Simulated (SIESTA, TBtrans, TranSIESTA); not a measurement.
# Transport through 1 layer of LiF(001) between Ag(100) leads, first of a series, part 3 of 5

How does the conductance change along a series of junctions, the first being 1 layer of LiF(001) between Ag(100) leads? The current runs along the third cell vector; the first and last atoms are layers of the leads.

SIESTA 5.4.2, TranSIESTA 5.4.2 and TBtrans 5.4.2; PBE, numerical atomic orbitals (DZP), PseudoDojo norm-conserving files converted to PSML; Green functions with half-infinite leads (the session's first sound run).

So far. Step 2 (One principal layer of the lead): SIESTA lists orbital radii in bohr. The longest on the lead's atoms, 6.90 bohr, is 3.65 Å, so two such orbitals overlap up to 7.30 Å; the nearest atoms of layers two apart are 10.58 Å apart. The projectors of the pseudopotentials let the Hamiltonian reach a little farther than the overlap. Step 3 (Self-consistent junction, 0 V, 15 atoms, case layers 1): The open region is not held to a fixed charge; it ends 0.0011 electron over neutrality, which is small.

**4. Transmission at zero bias, 15 atoms, case layers 1**

This step: PBE, numerical atomic orbitals (DZP), PseudoDojo norm-conserving files converted to PSML; open system by non-equilibrium Green functions (TBtrans 5.4.2).

With the Hamiltonian fixed, the transmission follows on an energy grid along the real axis; no further self-consistency is needed.

TBT.fdf

```
TS.Voltage 0 eV
%block TBT.k
  18 0 0 0.0
  0 18 0 0.0
  0 0 1 0.0
%endblock TBT.k
%block TBT.Contour.line
  from -1.02 eV to 1.02 eV
  delta 0.04 eV
  method mid-rule
%endblock TBT.Contour.line
TBT.T.Bulk true
TBT.DOS.Gf true
TBT.T.Eig 0
TBT.Elecs.Eta 0.0001 eV
%include DEV.fdf
```

The run is started by

```sh
OMP_NUM_THREADS=1 mpirun -n 8 tbtrans TBT.fdf > s0.tbt0.out
```

What it wrote:

```text
[set-up: chosen lines alone; mixer, timer, moment and ruler lines and repeats of a warning are left out throughout]
                           *  WELCOME TO TBtrans  *
reinit: Reading from file TBT.fdf
reinit: System Label: DEV
tbt: Number of transport k-points = 164
tbt: Electronic temperature (reference)             =  300.0000 K
tbt: No applied bias
tbt:           >> Electrodes <<
tbt: >> Left
tbt:   Chemical shift                               =    0.000000 eV
tbt:   Electronic temperature                       =  300.000000 K
tbt:   Electrode self-energy imaginary Eta          =  0.1000E-03 eV
tbt: >> Right
tbt:   Chemical shift                               =    0.000000 eV
tbt:   Electronic temperature                       =  300.000000 K
tbt:   Electrode self-energy imaginary Eta          =  0.1000E-03 eV
ts:              >> TBtrans contour <<
 Left principal cell is perfect!
 Right principal cell is perfect!
Region (7): [A]-device
  [ 5 -- 11 ]
  [ 1 -- 4 ]
  [ 5 -- 8 ]
  [ 12 -- 15 ]
  [ 8 -- 11 ]
Region (3): [TRI] device region
tbt: [memory] sum of electrode and sparse: 5.161 MB
tbt: Estimated file size of DEV.TBT.nc: 8.593 MB
[...]
Currents (ensure entire Fermi function window):
Left -> Right, V [V] / I [A]:  0.00000     V /  0.00000     A
Left -> Right, V [V] / P [W]:  0.00000     V /  0.00000     W
```

The job ended after 66 s (8 MPI ranks of Arm Neoverse V1, shared host; peak memory 0.33 GiB).

Numbers from this step:

* transmission at the Fermi level: 0.07596
* open channels of the lead: 0.9041
* conductance: 0.07599 G₀
* conductance per area: 6.84e13 S/m²
* thermopower: -1.898 μV/K

One spin. Transmission against energy, zero at the Fermi level:

```
energy (eV)  transmission
     -1.000        0.0643
     -0.920        0.0647
     -0.800        0.0655
     -0.720        0.0661
     -0.600        0.0672
     -0.520        0.0681
     -0.400        0.0697
     -0.320        0.0709
     -0.200        0.0727
     -0.120        0.0739
      0.000        0.0760
      0.120        0.0785
      0.200        0.0805
      0.320        0.0837
      0.400        0.0840
      0.480        0.0862
      0.600        0.0901
      0.720        0.0949
      0.800        0.0972
      0.880         0.102
      1.000         0.112
```

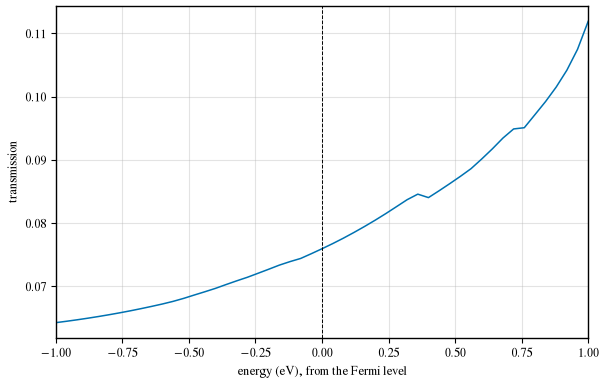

Transmission, plotted against energy.

At the mean Fermi level; k in fractions of b1, b2. Transmission by k, the first 40 of 164 rows:

```
      k1       k2    weight         t
 -0.4444        0  0.006173  0.002674
 -0.3889        0  0.006173   0.01842
 -0.3333        0  0.006173   0.06572
 -0.2778        0  0.006173    0.1224
 -0.2222        0  0.006173    0.1865
 -0.1667        0  0.006173    0.2598
 -0.1111        0  0.006173    0.3387
-0.05556        0  0.006173    0.4067
       0        0  0.003086    0.4349
     0.5        0  0.003086   3.65e-8
 -0.4444  0.05556  0.006173   0.00201
 -0.3889  0.05556  0.006173   0.01732
 -0.3333  0.05556  0.006173   0.06212
 -0.2778  0.05556  0.006173    0.1157
 -0.2222  0.05556  0.006173    0.1759
 -0.1667  0.05556  0.006173    0.2443
 -0.1111  0.05556  0.006173    0.3177
-0.05556  0.05556  0.006173    0.3807
       0  0.05556  0.006173    0.4067
 0.05556  0.05556  0.006173    0.3807
  0.1111  0.05556  0.006173    0.3177
  0.1667  0.05556  0.006173    0.2443
  0.2222  0.05556  0.006173    0.1759
  0.2778  0.05556  0.006173    0.1157
  0.3333  0.05556  0.006173   0.06212
  0.3889  0.05556  0.006173   0.01732
  0.4444  0.05556  0.006173   0.00201
     0.5  0.05556  0.006173   2.33e-6
 -0.4444   0.1111  0.006173   9.26e-4
 -0.3889   0.1111  0.006173   0.01458
 -0.3333   0.1111  0.006173    0.0531
 -0.2778   0.1111  0.006173   0.09906
 -0.2222   0.1111  0.006173    0.1495
 -0.1667   0.1111  0.006173    0.2061
 -0.1111   0.1111  0.006173    0.2664
-0.05556   0.1111  0.006173    0.3177
       0   0.1111  0.006173    0.3387
 0.05556   0.1111  0.006173    0.3177
  0.1111   0.1111  0.006173    0.2664
  0.1667   0.1111  0.006173    0.2061
```

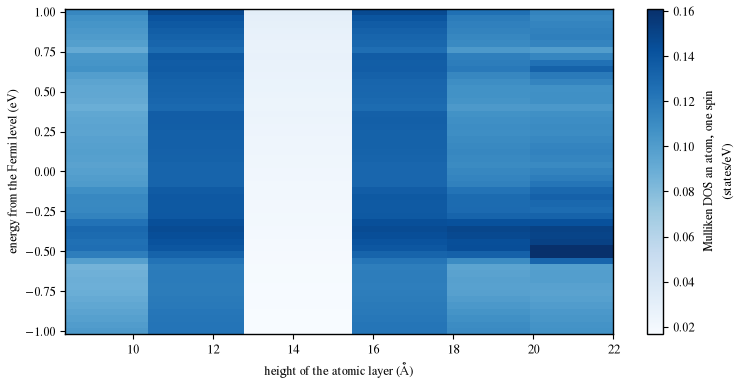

Mulliken DOS an atom, one spin over height of the atomic layer and energy from the Fermi level.

One spin. The open channels of the lead by energy, zero at the Fermi level:

```
energy (eV)  open channels of the lead
     -1.000                      0.793
     -0.880                      0.793
     -0.760                      0.793
     -0.640                      0.818
     -0.520                      0.867
     -0.400                      0.892
     -0.280                      0.904
     -0.160                      0.929
     -0.040                      0.904
      0.000                      0.904
      0.040                      0.904
      0.160                      0.929
      0.280                      0.953
      0.400                      0.929
      0.520                      0.953
      0.640                      0.990
      0.760                      0.941
      0.880                      0.966
      1.000                       1.00
```

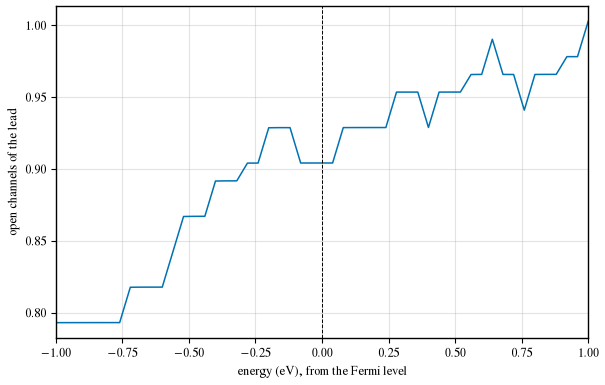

Open channels of the lead against energy.

One spin; device region. Density of states, device against energy, zero at the Fermi level; read off at these points:

```
energy (eV)  density of states, device (states/eV)
     -1.000                                  0.599
     -0.880                                  0.581
     -0.760                                  0.556
     -0.640                                  0.557
     -0.520                                  0.726
     -0.400                                  0.754
     -0.360                                  0.762
     -0.280                                  0.698
     -0.160                                  0.693
     -0.040                                  0.640
      0.000                                  0.633
      0.040                                  0.626
      0.160                                  0.639
      0.280                                  0.634
      0.400                                  0.600
      0.520                                  0.623
      0.640                                  0.688
      0.760                                  0.601
      0.880                                  0.660
      1.000                                  0.711
```

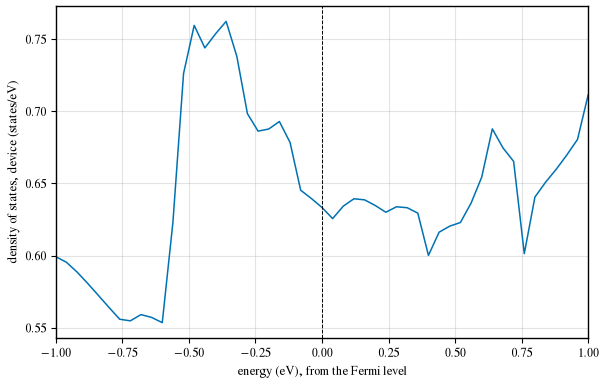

Density of states, device, plotted against energy.

The conductance is 0.0760 G0. The thermopower is negative, since T(E) rises through the Fermi level. By hand: With G0 = 2e²/h = 77.48 µS, G = 0.0760 × 77.48 µS = 5.89 µS, a resistance of 170 kΩ a cell. Mott's formula S = −(π²k²T/3e) d ln T/dE has the factor 7.33 µV/K × eV at 300 K; T(−0.05 eV) = 0.07499 and T(+0.05 eV) = 0.07698 give a slope of 0.262 per eV and S ≈ -1.92 µV/K, against -1.90 from the full integral. Per area that is a resistance of 0.0146 Ω µm², or 13.4 fΩ m² once the contact resistance of the lead's 0.9070 channels (thermal mean) is taken off.

**5. Self-consistent junction, 0 V, 16 atoms, case layers 2**

This step: PBE, numerical atomic orbitals (DZP), PseudoDojo norm-conserving files converted to PSML; open system by non-equilibrium Green functions (TranSIESTA 5.4.2).

System of this step: 2 layers of LiF(001) between Ag(100) leads. The cell holds 16 atoms: 12 Ag, 2 F and 2 Li. Cell: a = 2.934 Å, b = 2.934 Å, c = 30.275 Å, α = 90.0°, β = 90.0°, γ = 90.0°. Regions: left electrode layer, 4 atoms (4 Ag); scattering region, 8 atoms (4 Ag, 2 F and 2 Li); right electrode layer, 4 atoms (4 Ag). The structure's axis is c.

Changed here: layers 2.

DEV.fdf

```
SystemLabel DEV
NumberOfAtoms 16
NumberOfSpecies 3
%block ChemicalSpeciesLabel
  1 47 Ag
  2 9 F
  3 3 Li
%endblock ChemicalSpeciesLabel
LatticeConstant 1.0 Ang
%block LatticeVectors
  2.934493 0.000000 0.000000
  0.000000 2.934493 0.000000
  0.000000 0.000000 30.275000
%endblock LatticeVectors
AtomicCoordinatesFormat Ang
%block AtomicCoordinatesAndAtomicSpecies
  0.000000 0.000000 1.037500 1
  1.467247 1.467247 3.112500 1
  0.000000 0.000000 5.187500 1
  1.467247 1.467247 7.262500 1
  0.000000 0.000000 9.337500 1
  1.467247 1.467247 11.412500 1
  1.467247 1.467247 14.112500 2
  0.000000 0.000000 14.112500 3
  0.000000 0.000000 16.162500 2
  1.467247 1.467247 16.162500 3
  0.000000 0.000000 18.862500 1
  1.467247 1.467247 20.937500 1
  0.000000 0.000000 23.012500 1
  1.467247 1.467247 25.087500 1
  0.000000 0.000000 27.162500 1
  1.467247 1.467247 29.237500 1
%endblock AtomicCoordinatesAndAtomicSpecies
XC.Functional GGA
XC.Authors PBE
PAO.BasisSize DZP
PAO.EnergyShift 0.01 Ry
PAO.SplitNorm 0.15
Mesh.Cutoff 300 Ry
ElectronicTemperature 300 K
Spin non-polarized
MaxSCFIterations 200
SCF.MustConverge true
SCF.DM.Tolerance 0.002
SCF.H.Tolerance 0.03 eV
TS.SCF.DM.Tolerance 0.0001
TS.SCF.H.Tolerance 2.205e-04 Ry
SCF.Mixer.Method Pulay
SCF.Mixer.Weight 0.05
SCF.Mixer.History 10
WriteMullikenPop 1
PAO.Polarization.NonPerturbative true
%block kgrid.MonkhorstPack
  10 0 0 0.0
  0 10 0 0.0
  0 0 2 0.0
%endblock kgrid.MonkhorstPack
%block TS.Elecs
  Left
  Right
%endblock TS.Elecs
%block TS.Elec.Left
  HS ELEC.TSHS
  DM-init bulk
  chemical-potential Left
  semi-inf-direction -A3
  electrode-position 1
  bulk true
  Eta 0.0001 eV
  Out-of-core true
  tbt.Out-of-core false
%endblock TS.Elec.Left
%block TS.Elec.Right
  HS ELEC.TSHS
  DM-init bulk
  chemical-potential Right
  semi-inf-direction +A3
  electrode-position end -1
  bulk true
  Eta 0.0001 eV
  Out-of-core true
  tbt.Out-of-core false
%endblock TS.Elec.Right
%block TS.ChemPots
  Left
  Right
%endblock TS.ChemPots
%block TS.ChemPot.Left
  mu V/2
  contour.eq
    begin
      C-Left
      T-Left
    end
%endblock TS.ChemPot.Left
%block TS.Contour.C-Left
  part circle
  from -110.0 eV + V/2 to -10 kT + V/2
  points 40
  method g-legendre
%endblock TS.Contour.C-Left
%block TS.Contour.T-Left
  part tail
  from prev to inf
  points 10
  method g-fermi
%endblock TS.Contour.T-Left
%block TS.ChemPot.Right
  mu -V/2
  contour.eq
    begin
      C-Right
      T-Right
    end
%endblock TS.ChemPot.Right
%block TS.Contour.C-Right
  part circle
  from -110.0 eV - V/2 to -10 kT - V/2
  points 40
  method g-legendre
%endblock TS.Contour.C-Right
%block TS.Contour.T-Right
  part tail
  from prev to inf
  points 10
  method g-fermi
%endblock TS.Contour.T-Right
TS.Elecs.Neglect.Principal true
TS.Contours.Eq.Pole 2.5 eV
%block TS.Contours.nEq
  neq
%endblock TS.Contours.nEq
%block TS.Contour.nEq.neq
  part line
  from -|V|/2 - 5 kT to |V|/2 + 5 kT
  delta 0.02 eV
  method mid-rule
%endblock TS.Contour.nEq.neq
Diag.ParallelOverK true
SaveElectrostaticPotential true
DM.UseSaveDM true
SolutionMethod transiesta
TS.Voltage 0 eV
TS.SCF.dQ.Converge false
TS.Contours.nEq.Eta 0.005 eV
```

The run is started by

```sh
OMP_NUM_THREADS=1 mpirun -n 8 siesta DEV.fdf > s1.scf0.out
```

What it wrote:

```text
[...]
initatomlists: Number of atoms, orbitals, and projectors:     16   266   258
siesta: k-grid: Number of k-points = 116
ts: Voltage                                         =    0.0000 Volts
Attempting to read DM, EDM from TSDE file... Failed...
Attempting to read DM from file... Failed...
InitMesh: MESH = 32 x 32 x 320 = 327680
[...]
iscf     Eharris(eV)        E_KS(eV)     FreeEng(eV)     dDmax    Ef(eV) dHmax(eV)
[...]
ts-scf:   15   -63445.585293   -63445.583945   -63445.583945  0.000049 -2.806876  0.015099
[...]
ts-scf:   17   -63445.600422   -63445.570381   -63445.570381  0.000325 -2.806876  0.001348
ts-q:    95.682    75.651     0.332    75.651     0.332 -0.260E-02
ts-scf:   18   -63445.573272   -63445.571833   -63445.571833  0.000015 -2.806876  0.000579
[...]
SCF Convergence by DM+H criterion
max |DM_out - DM_in|         :     0.0000145907
max |H_out - H_in|      (eV) :     0.0005787288
     Q(TS) - Q(dev)          :    -0.0025976750
SCF cycle converged after 18 iterations
Total charge                  [Q]  :    247.99740
Excess charge                [dQ]  : -2.59767E-03
siesta:         Total =  -52343.997299
siesta:         Fermi =      -2.806876
Job completed
```

Elapsed: 2 min, on 8 MPI ranks; peak memory 1.7 GiB.

The potential energy less E_F, planar mean oscillates, so the rows of the table below give means over windows of 2.08 Å about each position, cut where the curve ends. Its maxima inside the range that stand out by 2 % of the span (Å: eV): 2.1: -0.494, 4.2: -0.508, 6.2: -0.532, 8.2: -0.630, 10.4: -0.525, 13.0: 2.26, 15.1: 1.67, 17.4: 2.25, 19.9: -0.525, 21.9: -0.546, 24.0: -0.532, 26.1: -0.508, 28.2: -0.494. Its minima: 1.0: -23.9, 3.1: -23.9, 5.2: -23.9, 7.3: -23.9, 9.4: -23.9, 11.4: -23.8, 14.1: -11.5, 16.2: -11.5, 18.9: -23.6, 20.9: -23.9, 23.0: -23.9, 25.1: -23.9, 27.2: -23.9, 29.2: -23.9.

Electrostatic, planar mean. Potential energy less E_F, planar mean against z; means over each step:

```
z (Å)  potential energy less E_F, planar mean (eV)
 1.04                                        -10.2
 3.12                                        -10.2
 5.20                                        -10.2
 7.28                                        -10.2
 9.36                                        -10.3
11.44                                        -9.98
13.52                                        -2.56
15.60                                        -3.12
17.68                                        -2.57
19.76                                        -10.3
21.84                                        -10.3
23.92                                        -10.3
26.00                                        -10.2
28.08                                        -10.3
30.16                                        -12.5
```

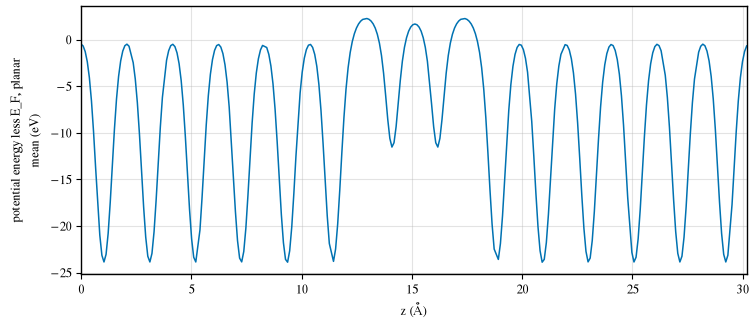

Potential energy less E_F, planar mean, plotted against z.

The open region is not held to a fixed charge; it ends 0.0026 electron under neutrality, which is small.

**6. Transmission at zero bias, 16 atoms, case layers 2**

This step: PBE, numerical atomic orbitals (DZP), PseudoDojo norm-conserving files converted to PSML; open system by non-equilibrium Green functions (TBtrans 5.4.2).

TBT.fdf is that of step 4.

The run is started by

```sh
OMP_NUM_THREADS=1 mpirun -n 8 tbtrans TBT.fdf > s1.tbt0.out
```

What it wrote:

```text
[set-up: chosen lines alone; mixer, timer, moment and ruler lines and repeats of a warning are left out throughout]
                           *  WELCOME TO TBtrans  *
reinit: Reading from file TBT.fdf
reinit: System Label: DEV
tbt: Number of transport k-points = 164
tbt: Electronic temperature (reference)             =  300.0000 K
tbt: No applied bias
tbt:           >> Electrodes <<
tbt: >> Left
tbt:   Chemical shift                               =    0.000000 eV
tbt:   Electronic temperature                       =  300.000000 K
[...]
tbt:   Chemical shift                               =    0.000000 eV
tbt:   Electronic temperature                       =  300.000000 K
tbt:   Electrode self-energy imaginary Eta          =  0.1000E-03 eV
ts:              >> TBtrans contour <<
 Left principal cell is perfect!
 Right principal cell is perfect!
Region (8): [A]-device
  [ 5 -- 12 ]
  [ 1 -- 4 ]
  [ 13 -- 16 ]
  [ 8 -- 12 ]
Region (3): [TRI] device region
tbt: [memory] sum of electrode and sparse: 5.358 MB
tbt: Estimated file size of DEV.TBT.nc: 8.593 MB
[...]
Currents (ensure entire Fermi function window):
Left -> Right, V [V] / I [A]:  0.00000     V /  0.00000     A
Left -> Right, V [V] / P [W]:  0.00000     V /  0.00000     W
```

Elapsed: 65 s, on 8 MPI ranks; peak memory 0.34 GiB.

One spin. The transmission by energy, zero at the Fermi level:

```
energy (eV)  transmission
     -1.000       0.00114
     -0.920       0.00115
     -0.800       0.00116
     -0.720       0.00118
     -0.600       0.00120
     -0.520       0.00123
     -0.400       0.00127
     -0.320       0.00130
     -0.200       0.00136
     -0.120       0.00140
      0.000       0.00148
      0.120       0.00157
      0.200       0.00164
      0.320       0.00176
      0.400       0.00186
      0.480       0.00196
      0.600       0.00212
      0.720       0.00227
      0.800       0.00237
      0.880       0.00258
      1.000       0.00298
```

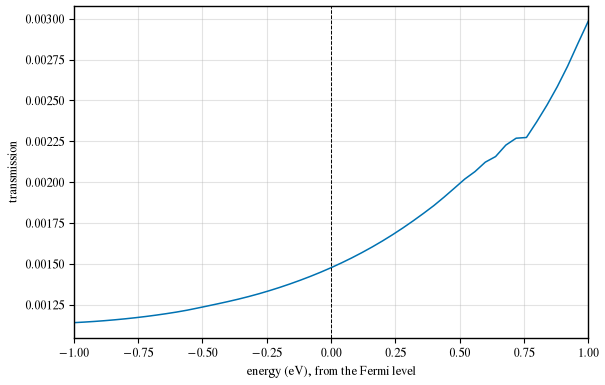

Transmission, plotted against energy.

The conductance is 0.00148 G0, 0.019 times that of the case layers 1. The thermopower is negative, since T(E) rises through the Fermi level. Per area that is a resistance of 0.752 Ω µm².

**7. The junction at zero bias, 19 atoms, case layers 3**

This step: PBE, numerical atomic orbitals (DZP), PseudoDojo norm-conserving files converted to PSML; open system by non-equilibrium Green functions (TranSIESTA 5.4.2).

System of this step: 3 layers of LiF(001) between Ag(100) leads. The cell holds 19 atoms: 13 Ag, 3 F and 3 Li. Its edges and angles: a = 2.934 Å, b = 2.934 Å, c = 34.400 Å, α = 90.0°, β = 90.0°, γ = 90.0°. Regions: left electrode layer, 4 atoms (4 Ag); scattering region, 11 atoms (5 Ag, 3 F and 3 Li); right electrode layer, 4 atoms (4 Ag). The structure's axis is c.

Changed here: layers 3.

Edit DEV.fdf of step 5 so:

```diff
@@ -1,3 +1,3 @@
 SystemLabel DEV
-NumberOfAtoms 16
+NumberOfAtoms 19
 NumberOfSpecies 3
@@ -12,3 +12,3 @@
   0.000000 2.934493 0.000000
-  0.000000 0.000000 30.275000
+  0.000000 0.000000 34.400000
 %endblock LatticeVectors
@@ -26,8 +26,11 @@
   1.467247 1.467247 16.162500 3
-  0.000000 0.000000 18.862500 1
-  1.467247 1.467247 20.937500 1
-  0.000000 0.000000 23.012500 1
-  1.467247 1.467247 25.087500 1
-  0.000000 0.000000 27.162500 1
-  1.467247 1.467247 29.237500 1
+  1.467247 1.467247 18.212500 2
+  0.000000 0.000000 18.212500 3
+  1.467247 1.467247 20.912500 1
+  0.000000 0.000000 22.987500 1
+  1.467247 1.467247 25.062500 1
+  0.000000 0.000000 27.137500 1
+  1.467247 1.467247 29.212500 1
+  0.000000 0.000000 31.287500 1
+  1.467247 1.467247 33.362500 1
 %endblock AtomicCoordinatesAndAtomicSpecies
```

The run is started by

```sh
OMP_NUM_THREADS=1 mpirun -n 8 siesta DEV.fdf > s2.scf0.out
```

What it wrote:

```text
[...]
initatomlists: Number of atoms, orbitals, and projectors:     19   304   297
siesta: k-grid: Number of k-points = 116
ts: Voltage                                         =    0.0000 Volts
Attempting to read DM, EDM from TSDE file... Failed...
Attempting to read DM from file... Failed...
InitMesh: MESH = 32 x 32 x 360 = 368640
[...]
iscf     Eharris(eV)        E_KS(eV)     FreeEng(eV)     dDmax    Ef(eV) dHmax(eV)
[...]
ts-scf:   23   -68532.956433   -68532.932689   -68532.932689  0.000532 -2.754097  0.023465
[...]
ts-scf:   25   -68532.937350   -68532.936086   -68532.936086  0.000047 -2.754097  0.008380
ts-q:   124.668    75.651     0.334    75.651     0.348  0.643E-03
ts-scf:   26   -68532.940336   -68532.938248   -68532.938248  0.000058 -2.754097  0.001566
[...]
SCF Convergence by DM+H criterion
max |DM_out - DM_in|         :     0.0000583138
max |H_out - H_in|      (eV) :     0.0015661910
     Q(TS) - Q(dev)          :     0.0006431929
SCF cycle converged after 26 iterations
Total charge                  [Q]  :    277.00064
Excess charge                [dQ]  :  6.43193E-04
siesta:         Total =  -57431.363714
siesta:         Fermi =      -2.754097
Job completed
```

Elapsed: 2.8 min, on 8 MPI ranks; peak memory 1.8 GiB.

The potential energy less E_F, planar mean oscillates, so the rows of the table below give means over windows of 2.1 Å about each position, cut where the curve ends. Its first 14 maxima inside the range that stand out by 2 % of the span (Å: eV): 2.1: -0.557, 4.1: -0.575, 6.2: -0.539, 8.2: -0.673, 10.4: -0.539, 13.0: 2.24, 15.1: 1.65, 17.2: 1.66, 19.4: 2.27, 21.9: -0.597, 24.0: -0.550, 26.1: -0.537, 28.2: -0.537, 30.3: -0.574. Its first 14 minima: 1.1: -23.9, 3.1: -23.7, 5.2: -23.8, 7.3: -23.9, 9.4: -23.9, 11.4: -23.8, 14.1: -11.5, 16.1: -11.5, 18.3: -11.4, 20.9: -23.9, 23.0: -23.8, 25.0: -23.8, 27.0: -23.1, 29.2: -23.8.

Electrostatic, planar mean. Potential energy less E_F, planar mean against z; means over each step:

```
z (Å)  potential energy less E_F, planar mean (eV)
 1.05                                        -10.1
 3.15                                        -10.1
 5.25                                        -10.1
 7.35                                        -10.1
 9.45                                        -10.2
11.55                                        -9.80
13.65                                        -2.70
15.75                                        -3.05
17.85                                        -3.05
19.95                                        -5.03
22.05                                        -10.4
24.15                                        -10.4
26.25                                        -10.4
28.35                                        -10.3
30.45                                        -10.4
32.55                                        -10.4
```

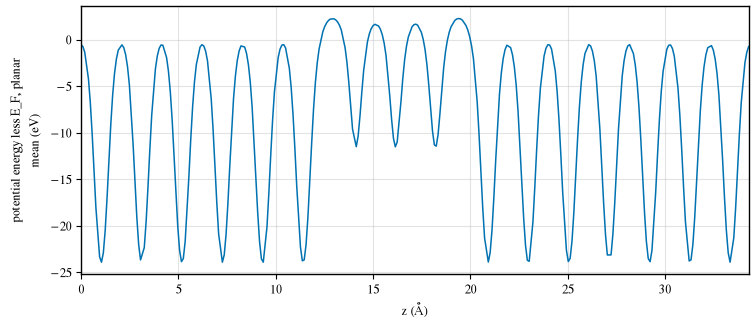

Potential energy less E_F, planar mean against z.

The open region is not held to a fixed charge; it ends 6.4e-4 electron over neutrality, which is small.

(Part 3 of 5 ends here.)

[Logs are printed without paths, hosts, clocks, repeated set-up lines and the standing remarks that a program may print on its own settings, such as how far it seeks lower states.]

[Hosts, paths, dates, database ids (printed as entryN), source tags and the programs' standing remarks are cut or masked in the printed files.]

[The hand estimate by Mott's formula is printed only where it lies within 25 % of the full integral.]
